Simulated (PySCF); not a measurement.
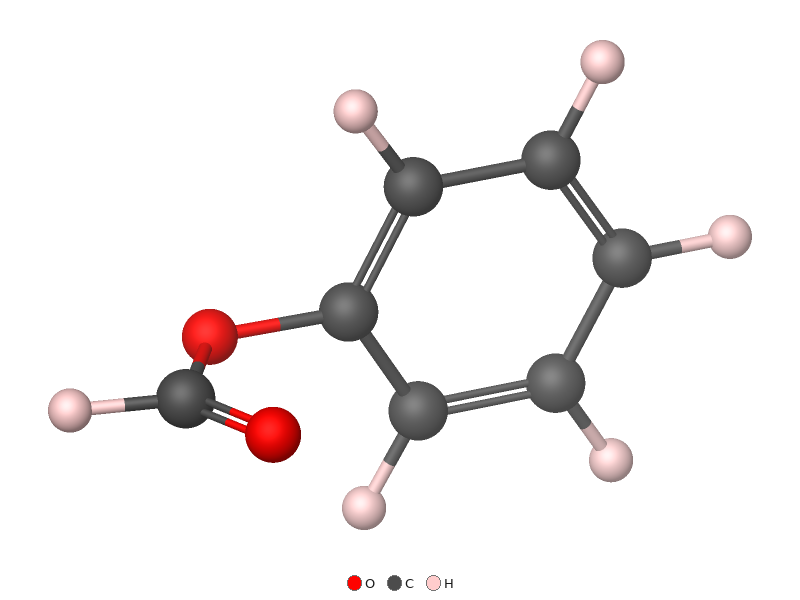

Double and triple bonds are drawn as two and three sticks.

Computed geometry: PBE0-D3(BJ)/def2-SVP optimisation. No frequency run is at hand to confirm it as a minimum.

Describe the molecule.

Formula C₇H₆O₂. As SMILES it reads `O=COc1ccccc1`. Independent rings (smallest set): 1 of 6 members, 1 of them aromatic. Among its groups: ester. Coordination: 7 C trigonal planar; 1 O bent.

The parts below concern this one geometry. Atoms keep their numbers from picture to picture.

### Geometry

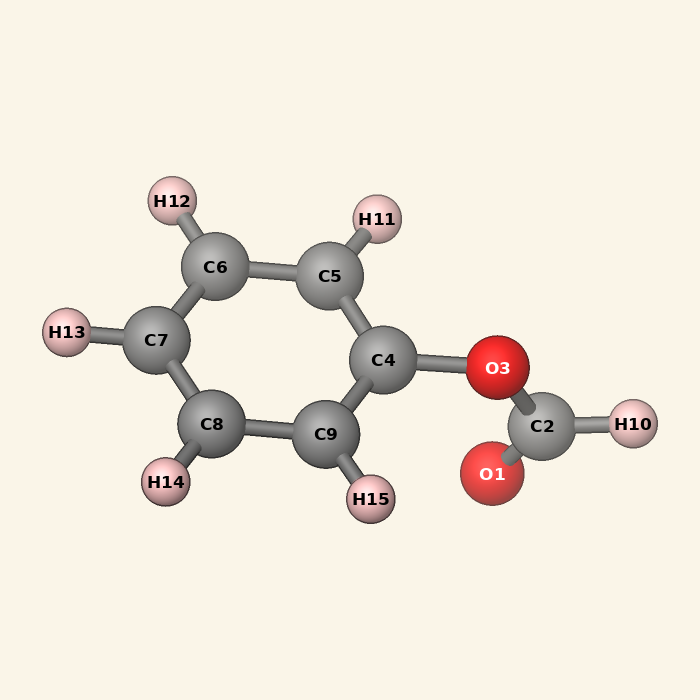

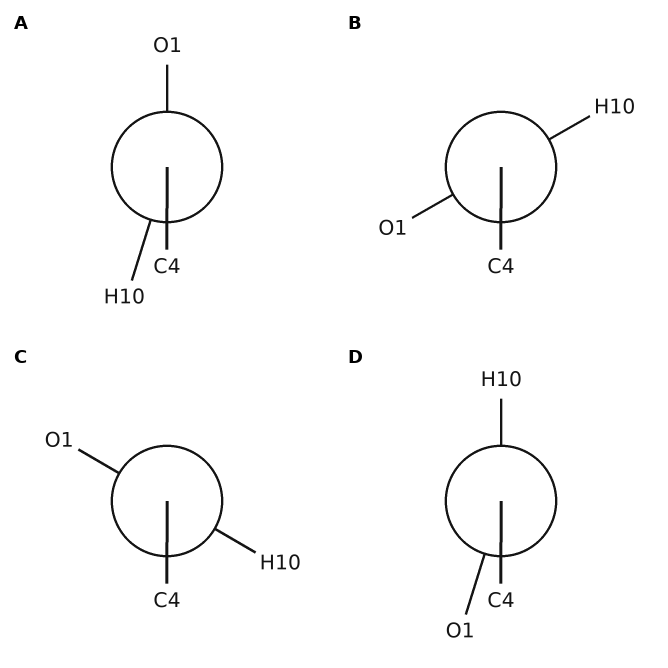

Atoms fade into the background with distance from the viewer. Bonds that would overlap in a projection are set slightly apart. No frequency run is at hand to confirm it as a minimum.

> Which Newman projection shows the view along O3–C2, with O3 in front?

D. The torsion angle C4–O3–C2–O1 is 0°, synperiplanar (eclipsed).

### Electronic properties

No frequency run is at hand to confirm it as a minimum. Level of theory: ωB97X-D/def2-SVPD in tetrahydrofuran (IEF-PCM) (PySCF 2.14.0). Excitations: vertical, linear response.

Predict the main results.

- dipole moment: 2.12 D
- HOMO energy (Kohn–Sham orbital): −9.21 eV
- LUMO energy (Kohn–Sham orbital): 1.20 eV
- HOMO–LUMO gap: 10.41 eV
- mean static polarisability: 110.6 bohr³
- lowest vertical singlet excitation: 5.49 eV
- its oscillator strength: 0.002
- brightest of the 6 lowest singlets: 6.94 eV
- its oscillator strength: 0.83

### Quadrupole coupling

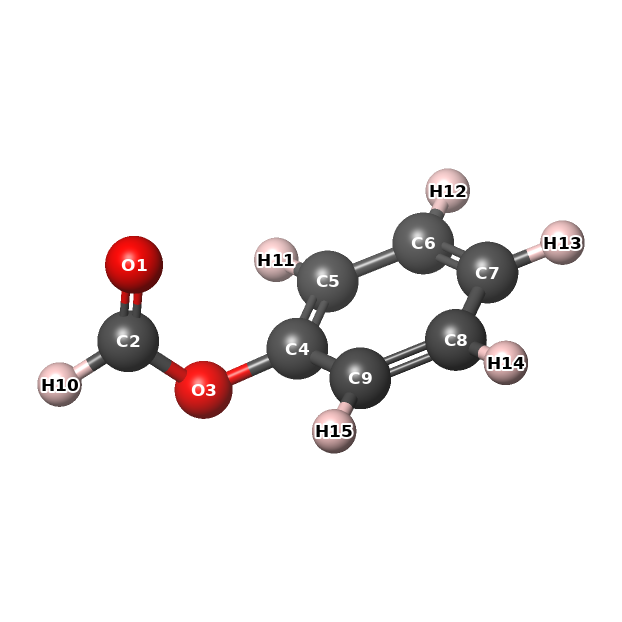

No frequency run is at hand to confirm it as a minimum. Electric field gradients from the ground-state density, PBE0/pcSseg-1 in benzene (IEF-PCM) (PySCF 2.14.0), non-relativistic apart from any core potentials.

Give the largest field-gradient component, the quadrupole coupling constant and the asymmetry for 17O at O1 (Q = −25.6 mb), 17O at O3 (Q = −25.6 mb).

```json
{"atom": "O1", "V_zz (a.u.)": "−1.624", "e²qQ/h (MHz)": "9.77", "η": "0.30"}
{"atom": "O3", "V_zz (a.u.)": "1.694", "e²qQ/h (MHz)": "−10.19", "η": "0.43"}
```

### NMR shielding

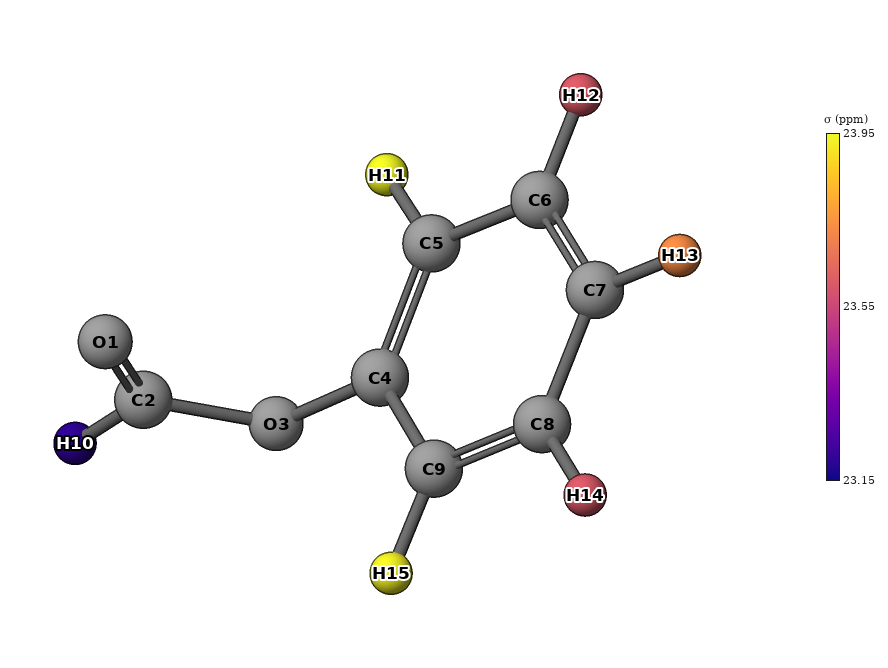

Atoms are coloured by their isotropic NMR shieldings (H only, the others grey). No frequency run is at hand to confirm it as a minimum. Properties computed with GIAO PBE0/pcSseg-1 NMR shielding, non-relativistic, IEF-PCM benzene (PySCF 2.14.0).

List the isotropic NMR shieldings of the H atoms.

| atom | σ (ppm) |
| --- | --- |
| H10 | 23.20 |
| H11 | 23.95 |
| H12 | 23.61 |
| H13 | 23.73 |
| H14 | 23.60 |
| H15 | 23.94 |

Wall-clock times with 15 atoms in the input: PBE0/pcSseg-1 NMR shielding, 36 s; TDDFT wB97X-D/def2-SVPD, 57 s; PBE0-D3(BJ)/def2-SVP geometry optimisation, 88 s. They ran on one thread (processor not recorded). Each time covers all that its run computed.
